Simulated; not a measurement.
# PtSe2/PtSe2 (1T bilayer): the gap up the ladder of methods

Which level of theory is worth its cost for the gap of PtSe2/PtSe2 (1T bilayer)?

Method: density functionals, hybrids and G0W0, plane waves, PAW.

## Step 1: The starting structure

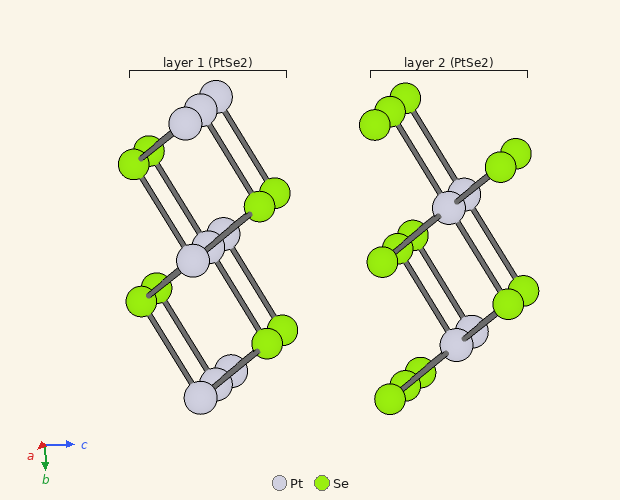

The starting structure, seen from the side, with the c axis across the page (platinum light grey, selenium green). 2×2×1 cells are drawn. Bonds to atoms that aren't drawn are left out. Some periodic images of atoms are drawn too.

The cell holds 6 atoms: 2 Pt and 4 Se. Its edges and angles: a = 3.710 Å, b = 3.710 Å, c = 39.600 Å, α = 90.0°, β = 90.0°, γ = 120.0°. It derives from Pt1Se2. Regions: layer 1 (PtSe2), 3 atoms (1 Pt and 2 Se); layer 2 (PtSe2), 3 atoms (1 Pt and 2 Se). Vacuum lies along c.

The structure was relaxed with PBE-D3(BJ). At the settings of the band run the largest force is still 0.10 eV/Å. The runs that relaxed it are not among those shown. Spin-orbit coupling is left out unless a step names it. The Coulomb interaction is cut off across the vacuum.

## Step 2: PBE on the 6×6×1 mesh

Levels along a band path, at the cheap level, show where the edges lie and whether the meshes to come will hold them.

This step: DFT, PBE, plane waves, PAW; PAW set soft_1.

The input, input.yaml:

```yaml
crystal:
  lattice:
    - [3.7096870707, 0.0, 0.0]
    - [-1.8548435354, 3.2126832433, 0.0]
    - [0.0, 0.0, 39.6]
  atoms:
    - { symbol: Pt, position: [0.0, 0.0, 0.4298689117] }
    - { symbol: Se, position: [0.3333333333, 0.6666666667, 0.4631409329] }
    - { symbol: Se, position: [0.6666666667, 0.3333333333, 0.3963767553] }
    - { symbol: Pt, position: [0.3333333333, 0.6666666667, 0.5701310883] }
    - { symbol: Se, position: [0.6666666667, 0.3333333333, 0.6036232447] }
    - { symbol: Se, position: [0.0, 0.0, 0.5368590671] }
  periodic: [true, true, false]
kpoints:
  mp_grid: { grid: [6, 6, 1] }
  band_path:
    path:
      - [0, 0, 0]
      - [0.5, 0, 0]
      - [0.3333333333333, 0.3333333333333, 0]
      - [0, 0, 0]
    npoints: 10
hamiltonian:
  xc: pbe
  pseudopotentials: { kind: paw, paw: { folder: soft_1 } }
scf:
  occupations: { method: fermi_dirac, width: 0.02 }
  n_extra_bands: 6
output:
  eigenvalues: true
  forces: true
  stress: true
  write_density: true
  write_potential: true
  elf: true
  volumetric_format: npy
```

The run is started by

```sh
$ dft run input.yaml --threads 3 --pin off --max-ram 92160MiB --backend cuda --events-out ev --progress --plain --runs-dir out --devices 1 --max-vram 13GiB
```

Numbers of over 12 decimals in the logs are rounded to 6 here.

What it wrote:

```text
scf.n_extra_bands = 6 over 50 filled bands (N_el = 100.0): the run solves 56 bands
GPUs: using 1 of 1 available (devices: 1).
Engine: dft, x86_64-unknown-linux-gnu
Pseudopotentials: kind: paw
Pseudopotential: Pt, paw, valence charge 18, recommended cutoff 420 eV (normal), soft_1/Pt.paw
Pseudopotential: Se, paw, valence charge 16, recommended cutoff 420 eV (normal), soft_1/Se.paw
Functional definition: PBE
  parameter kappa = 0.804
  parameter beta = 0.066725
  exchange = pbe_x(kappa = kappa, mu = beta*pi^2/3)
  correlation = pbe_c(beta = beta)
device memory: the entry about to start is reckoned to put 5.9 GiB on a device that reports 36.6 GiB free (of which the cap on the GPU budget leaves the run 13.0 GiB)
GPU FFT provider: cuFFT
GPU libraries: cuBLAS 13.8.2, cuFFT 12.4.0, cuSOLVER 12.3.4
Crystal: 6 atoms, lattice volume = 471.955 Å³
Basis set: ecut = 420 eV, 9289 PW (Γ), exchange–correlation on 50×50×540 points (8 copies of the dense FFT grid, shifted against one another)
Bands: 56, of which v1, the nominal top of the filled ones, is band 50 counted from 1 (49 counted from 0)
Symmetry: 12 space group operations
Space group: P-3m1 (ITA 164), of the structure as read, at distance tolerance 7.8e-5 Å
k-points: 7 of 36
Non-local potential: Pt, projectors of the file, l = 0: 3, l = 1: 2, l = 2: 2, l = 3: 1
Non-local potential: Se, projectors of the file, l = 0: 2, l = 1: 2, l = 2: 3, l = 3: 1
PAW form: soft (Blöchl's): semilocal exchange-correlation on the pseudo side does not see the compensation charge
PAW one-centre angular grid: Pt, 590 points (default); XC on 64 Gauss nodes
PAW one-centre angular grid: Se, 590 points (default); XC on 64 Gauss nodes
Initial density: superposition of atomic densities (neutral atoms: chi_scale 0, normalization atom)
Initial wavefunctions: pseudopotential atomic-orbital guess
GPU buffer pool allocated for 168750 grid points (all kernels)
GPU transforms: local potential and band sums: pruned to the plane-wave sphere, on 25×25×270
Functional: x = pbe(κ = 0.804, μ = 0.219515), c = pbe(β = 0.066725)
SCF iter   1: F=—  HF=-46929.670031 eV  |F-HF|=—  |Δ(HF+E_count)|=         —  Δρ=4.14e-2  dr2=8.88e0  ethr=3.10e-3  ⟨swp⟩=13.0  Hψ=2031  notcnv=0
preconditioner: auto → Resta (q_TF=auto, 2.107 Å⁻¹)  ε∞=3.0  [insulator: Δε(μ)=1.257 eV  Ē_g=8.022 eV  σ=0.020 eV  W_gap=1.00  n_scr=80 (ndim 8)  ℏωp=11.3 eV  f_vac=0.706  D(μ)=0.00/eV (n_scr^D=0)  ε∞_Penn≈3.0  vacuum switching on, ρ_ref=4.7e-3 e/Å³]
SCF iter   2: F=—  HF=-46928.707382 eV  |F-HF|=—  |Δ(HF+E_count)|=   9.63e-1  Δρ=2.00e-2  dr2=3.46e0  ethr=3.10e-3  ⟨swp⟩=4.0  Hψ=1020  notcnv=0  defer=14
SCF iter   3: F=—  HF=-46928.101009 eV  |F-HF|=—  |Δ(HF+E_count)|=   6.06e-1  Δρ=9.16e-3  dr2=1.76e-1  ethr=3.10e-3  ⟨swp⟩=3.0  Hψ=700  notcnv=0  defer=9
SCF iter   4: F=—  HF=-46928.085302 eV  |F-HF|=—  |Δ(HF+E_count)|=   1.57e-2  Δρ=2.65e-3  dr2=3.05e-1  ethr=1.76e-4  ⟨swp⟩=4.0  Hψ=769  notcnv=0  defer=9
SCF iter   5: F=—  HF=-46928.063129 eV  |F-HF|=—  |Δ(HF+E_count)|=   2.22e-2  Δρ=8.16e-4  dr2=1.28e-2  ethr=1.76e-4  ⟨swp⟩=3.9  Hψ=613  notcnv=0  defer=9
SCF iter   6: F=—  HF=-46928.061679 eV  |F-HF|=—  |Δ(HF+E_count)|=   1.45e-3  Δρ=2.64e-4  dr2=3.01e-4  ethr=1.28e-5  ⟨swp⟩=2.9  Hψ=697  notcnv=0  defer=10
SCF iter   7: F=—  HF=-46928.061704 eV  |F-HF|=—  |Δ(HF+E_count)|=   2.50e-5  Δρ=8.37e-5  dr2=1.99e-4  ethr=3.01e-7  ⟨swp⟩=4.7  Hψ=1065  notcnv=0  defer=10
SCF iter   8: F=—  HF=-46928.061820 eV  |F-HF|=—  |Δ(HF+E_count)|=   1.17e-4  Δρ=3.51e-5  dr2=1.76e-5  ethr=1.99e-7  ⟨swp⟩=2.6  Hψ=545  notcnv=0  defer=10
SCF iter   9: F=—  HF=-46928.062123 eV  |F-HF|=—  |Δ(HF+E_count)|=   3.03e-4  Δρ=8.40e-6  dr2=2.66e-6  ethr=1.76e-8  ⟨swp⟩=3.1  Hψ=670  notcnv=0  defer=10
SCF iter  10: F=—  HF=-46928.062123 eV  |F-HF|=—  |Δ(HF+E_count)|=   2.67e-7  Δρ=2.87e-6  dr2=3.52e-7  ethr=2.66e-9  ⟨swp⟩=2.7  Hψ=682  notcnv=0  defer=10
SCF iter  11: F=-46928.062124 eV  HF=-46928.062124 eV  |F-HF|=1.13e-9  |Δ(HF+E_count)|=   9.32e-8  Δρ=8.39e-7  dr2=1.50e-8  ethr=1.00e-10  ⟨swp⟩=25.9  Hψ=4151  notcnv=0
SCF 1 converged in 11 iterations: F = -46928.062124 eV  dr2 = 1.50e-8
[...]
device memory: the entry about to start is reckoned to put 4.3 GiB on a device that reports 45.9 GiB free (of which the cap on the GPU budget leaves the run 13.0 GiB)
NSCF: frozen V_eff on 31 k-points
WARN: The input density's exchange-correlation potential varies sharply where the density is thin. Do not read a vacuum level from v_tot or v_xc, or from such a field of the output density. On a cell that repeats whose density bears no net charge and no dipole along the vacuum's axis use v_es (v_loc + v_h of the components); under efield.dipole_correction with no amplitude use v_es + v_field, which holds any external [...]
SCF converged after 11 iterations
Free energy (F): -46928.062124 eV
Harris-Foulkes:  -46928.062124 eV  (|F-HF|=1.13e-9)
Internal energy: -46928.062124 eV  (E = F + TS)
E sigma→0 (E₀):  -46928.062124 eV
Fermi energy:    -4.746768 eV
--- Per-component energies (eV) ---
  E_band       = -3696.927766
  E_kinetic    = 1633.751089
  E_local      = -504146.513282  (includes V_loc(G=0)·N_el)
  E_nonlocal   = -1008.897601
  E_hartree    = 251059.342319
  E_xc         = -804.756316
  E_vxc        = -903.872254  (∫ρ·V_xc dr)
  E_paw        = -27488.933426  (= ΣΔE_a)
  E_vpaw       = -1390.040096  (= ΣTr[D̂ρ^β])
  E_aug_tail   = 0.000765  (compensation charges beyond the density's cutoff)
  E_ewald      = 233827.944328
  E_smearing   = -0.000000  (= −TS)
  E_closure    = 0.000000  (closes the sum)
  Σ components = -46928.062124   (vs F -46928.062124, Δ=0.00e0)
--- Forces (eV/Å), atoms counted from 1 ---
  atom   1  Pt    -0.00000000    -0.00000000    -0.08289178
  atom   2  Se     0.00000000    -0.00000000    -0.04586802
  atom   3  Se    -0.00000000    -0.00000000    -0.10272771
  atom   4  Pt     0.00000000     0.00000000     0.08289178
  atom   5  Se     0.00000000     0.00000000     0.10272771
  atom   6  Se    -0.00000000     0.00000000     0.04586802
  max |Σ_I F_I| component: 6.94e-18 eV/Å
--- 2D stress c σ (N/m, compression-positive) ---
        3.005509      -0.000000       0.000000
       -0.000000       3.005509       0.000000
        0.000000       0.000000       0.000000
  P = ½ c Tr σ = 3.0055 N/m
--- Band table (eV; the first three rows and the last of 7) ---
  k-point 0: bands = [... 46 lower, -5.7699, -5.6287, -5.6287, -5.5012, -2.7966, -2.7966, -2.6679, -2.6679, ... 2 higher]
  k-point 1: bands = [... 46 lower, -5.8689, -5.8481, -5.6820, -5.2331, -4.0937, -3.7967, -3.1566, -2.9430, ... 2 higher]
  k-point 2: bands = [... 46 lower, -6.6057, -6.4913, -6.4478, -6.0830, -4.1533, -3.4445, -3.2588, -2.9467, ... 2 higher]
  k-point 6: bands = [... 46 lower, -6.7206, -6.6169, -6.6158, -6.6158, -4.2808, -3.9191, -3.9191, -3.5490, ... 2 higher]
```

It took 6 s on 1 × NVIDIA H100 80GB HBM3 (shared by 6 runs) with 3 threads of AMD EPYC 7R13 (Zen 3), shared host; peak memory 1.1 GiB; 10 s of CPU time.

In the SCF lines HF is the Harris–Foulkes energy and dr2 the Hartree energy of the density residual, in eV; the loop may stop once dr2 is under the threshold and the program's other checks hold. Hψ counts applications of the Hamiltonian.

This step gave:

```yaml
filled_bands: 50
gap: 0.6581 eV
valence_top_at: k = (0.067, 0.067, 0.000)
conduction_bottom_at: k = (0.250, 0.000, 0.000)
least_direct_gap: 1.103 eV
cell_height: 39.6 Å
thickness_between_outer_atoms: 8.207 Å
ionisation_potential_top_face: 5.137 eV
electron_affinity_top_face: 4.478 eV
```

The gap is indirect, with the least direct gap 0.44 eV higher.

## Step 3: PBE+SOC on the 6×6×1 mesh

Spin-orbit coupling can split or shift the edges; a non-collinear run measures by how much.

This step: DFT, PBE with spin-orbit coupling, plane waves, PAW; PAW set soft_1.

input.yaml: that of step 2 with these lines changed.

```diff
@@ -17,13 +17,18 @@
     path:
-      - [0, 0, 0]
-      - [0.5, 0, 0]
-      - [0.3333333333333, 0.3333333333333, 0]
-      - [0, 0, 0]
-    npoints: 10
+      - [0.0, 0.0, 0.0]
+      - [0.5, 0.0, 0.0]
+      - [0.3333333333, 0.3333333333, 0.0]
+      - [0.0666666667, 0.0666666667, 0.0]
+      - [0.25, 0.0, 0.0]
+      - [0.2, 0.0, 0.0]
+    npoints: 1
 hamiltonian:
   xc: pbe
-  pseudopotentials: { kind: paw, paw: { folder: soft_1 } }
+  pseudopotentials: { kind: paw_fr, paw: { folder: soft_1 } }
 scf:
   occupations: { method: fermi_dirac, width: 0.02 }
-  n_extra_bands: 6
+  n_extra_bands: 12
+magnetization:
+  noncollinear: true
+  spin_orbit: true
 output:
@@ -32,5 +37 @@
   stress: true
-  write_density: true
-  write_potential: true
-  elf: true
-  volumetric_format: npy
```

What it wrote:

```text
[...]
GPUs: using 1 of 1 available (devices: 1).
[...]
non-collinear run that drives no moment, with spin-orbit: no starting moment large enough to seed its density (crystal.atoms[].spin), no starting occupations that ask for one, no magnetisation constraint and no magnetic field, so the semilocal B_xc is pinned to zero
[...]
GPU FFT provider: cuFFT
GPU libraries: cuBLAS 13.8.2, cuFFT 12.4.0, cuSOLVER 12.3.4
Crystal: 6 atoms, lattice volume = 471.955 Å³
Basis set: ecut = 420 eV, 9289 PW (Γ), exchange–correlation on 50×50×540 points (8 copies of the dense FFT grid, shifted against one another)
Bands: 112, of which v1, the nominal top of the filled ones, is band 100 counted from 1 (99 counted from 0)
Symmetry: 12 space group operations + 12 with time reversal
[...]
k-points: 7 of 36
[...]
atom   2  Se     0.00000000     0.00000000    -0.02608647
  atom   3  Se    -0.00000000    -0.00000000    -0.11957669
  atom   4  Pt     0.00000000     0.00000000     0.08753988
  atom   5  Se     0.00000000     0.00000000     0.11957669
  atom   6  Se    -0.00000000     0.00000000     0.02608647
  max |Σ_I F_I| component: 3.12e-17 eV/Å
--- 2D stress c σ (N/m, compression-positive) ---
        3.069398      -0.000000       0.000000
        0.000000       3.069398       0.000000
        0.000000       0.000000       0.000000
  P = ½ c Tr σ = 3.0694 N/m
--- Band table (eV; the first three rows and the last of 7) ---
  k-point 0: bands = [... 96 lower, -5.4265, -5.4265, -5.3981, -5.3981, -2.8170, -2.8170, -2.7796, -2.7796, ... 8 higher]
  k-point 1: bands = [... 96 lower, -5.5996, -5.5996, -5.1756, -5.1756, -4.0859, -4.0859, -3.7948, -3.7948, ... 8 higher]
  k-point 2: bands = [... 96 lower, -6.2814, -6.2814, -5.9809, -5.9809, -4.1275, -4.1275, -3.4367, -3.4367, ... 8 higher]
  k-point 6: bands = [... 96 lower, -6.5399, -6.5399, -6.5145, -6.5145, -4.2658, -4.2658, -3.9125, -3.9125, ... 8 higher]
[key lines of the parts left out:]
SCF converged after 10 iterations
Magnetization: |M| = 0.0000 μB,  M = (+0.0000, +0.0000, +0.0000) μB
Free energy (F): -46998.038325 eV
Fermi energy:    -4.710722 eV
```

It took 9.6 s on 1 × NVIDIA H100 80GB HBM3 (shared by 6 runs) with 3 threads; peak memory 1.3 GiB.

This step gave:

```yaml
gap: 0.6406 eV
valence_top_at: k = (0.067, 0.067, 0.000)
conduction_bottom_at: k = (0.250, 0.000, 0.000)
least_direct_gap: 1.034 eV
cell_height: 39.6 Å
thickness_between_outer_atoms: 8.207 Å
ionisation_potential_top_face: 5.090 eV
electron_affinity_top_face: 4.450 eV
```

The gap stands −0.02 eV against PBE.

## Step 4: HSE06 on the 6×6×1 mesh

The screened hybrid is the usual rung above semilocal functionals: a quarter of exact exchange, cut off beyond a few ångström.

This step: DFT, HSE06, plane waves, PAW; PAW set soft_1.

input.yaml: that of step 3 with these lines changed.

```diff
@@ -25,13 +25,8 @@
 hamiltonian:
-  xc: pbe
-  pseudopotentials: { kind: paw_fr, paw: { folder: soft_1 } }
+  xc: hse06
+  pseudopotentials: { kind: paw, paw: { folder: soft_1 } }
 scf:
-  occupations: { method: fermi_dirac, width: 0.02 }
-  n_extra_bands: 12
-magnetization:
-  noncollinear: true
-  spin_orbit: true
+  occupations: { method: fixed }
+  n_extra_bands: 6
 output:
   eigenvalues: true
-  forces: true
-  stress: true
```

What it wrote:

```text
[...]
GPUs: using 1 of 1 available (devices: 1).
[...]
davidson cushion auto → on  (no smearing: the cushion is to keep the highest requested band from converging to the state above it; pin scf.eigensolver.cushion to override)
[...]
GPU FFT provider: cuFFT
GPU libraries: cuBLAS 13.8.2, cuFFT 12.4.0, cuSOLVER 12.3.4
Crystal: 6 atoms, lattice volume = 471.955 Å³
Basis set: ecut = 420 eV, 9289 PW (Γ)
[...]
k-point 0: bands = [... 46 lower, -6.2364, -6.0803, -6.0803, -5.8901, -2.6201, -2.6201, -2.4787, -2.4787, ... 2 higher]
  k-point 1: bands = [... 46 lower, -6.4687, -6.4131, -6.2290, -5.7070, -4.0048, -3.6935, -2.9771, -2.7401, ... 2 higher]
  k-point 2: bands = [... 46 lower, -7.3279, -7.1852, -7.1456, -6.7108, -4.0388, -3.2824, -3.0718, -2.7217, ... 2 higher]
  k-point 6: bands = [... 46 lower, -7.6802, -7.5611, -7.5298, -7.5298, -4.1646, -3.7548, -3.7548, -3.3403, ... 2 higher]
  the weakly bound empty levels are not read free of the cell's end (exact_exchange)
[key lines of the parts left out:]
Free energy (F): -46938.373309 eV
Fermi energy:    -5.707035 eV
```

Run time: 51 s. Hardware: 1 × NVIDIA H100 80GB HBM3 (shared by 6 runs) with 3 threads; peak memory 2 GiB; 86 s of CPU time.

This step gave:

| Property | Result |
| --- | --- |
| gap | 1.189 eV |
| valence top at | k = (0.067, 0.067, 0.000) |
| conduction bottom at | k = (0.250, 0.000, 0.000) |
| least direct gap | 1.678 eV |
| ionisation potential (top face) | 5.581 eV |
| electron affinity (top face) | 4.392 eV |

The gap stands +0.53 eV against PBE.

[end of part 1 of 2]

[Paths, hosts, dates, memory and timing lines, banners, echoed tables and standing remarks are left out of the program output.]

[Logs are printed without paths, hosts, clocks, repeated set-up lines and the standing remarks that a program may print on its own settings, such as how far it seeks lower states.]

[Runs of the session that timed out or met a known fault of the program may be left out.]

[Cells called generated may have been cut or substituted from an entry of the Crystallography Open Database or the Materials Project.]

[Hosts, paths, dates, database ids (printed as entryN), source tags and the programs' standing remarks are cut or masked in the printed files.]
